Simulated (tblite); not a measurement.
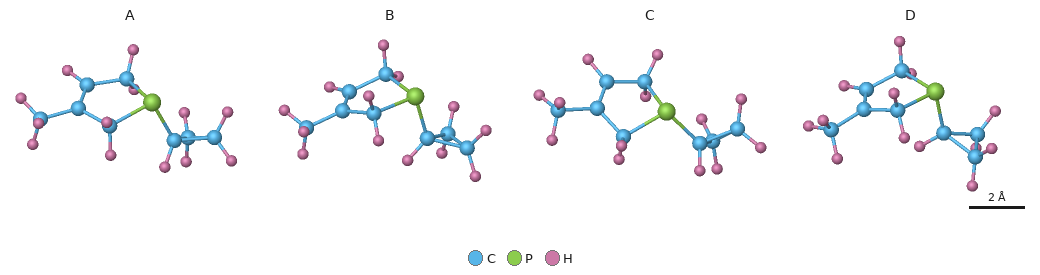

4 geometries from one relaxation of C$_{8}$H$_{13}$P, in shuffled order. Style: ball-and-stick. Shown at a tilt.

Theory: GFN2-xTB geometry optimisation, gas phase in tblite. 

### Order the frames from highest to lowest energy.

C, A, B, D. They are steps 0, 85, 108, 197, at +1.073 eV, +0.228 eV, +0.119 eV relative to the last. Over 197 geometry steps the energy falls by 1.073 eV. An H atom moves most after the best rigid fit: 2.27 Å. By element the largest moves are H 2.27 Å, C 1.32 Å, P 0.83 Å. Near-neighbour distances that change, for instance: C–C 1.550 → 1.493 Å, C–C 1.280 → 1.324 Å, C–H 1.130 → 1.087 Å, C–C 1.463 → 1.504 Å. Among the angles between lasting bonds that change: C–P–C 113.4° → 96.7°, C–P–C 108.8° → 96.7°, C–C–H 102.2° → 110.3°. Groups turn about C–P by about 85°, C–P by about 60°, C–P by about 55°.
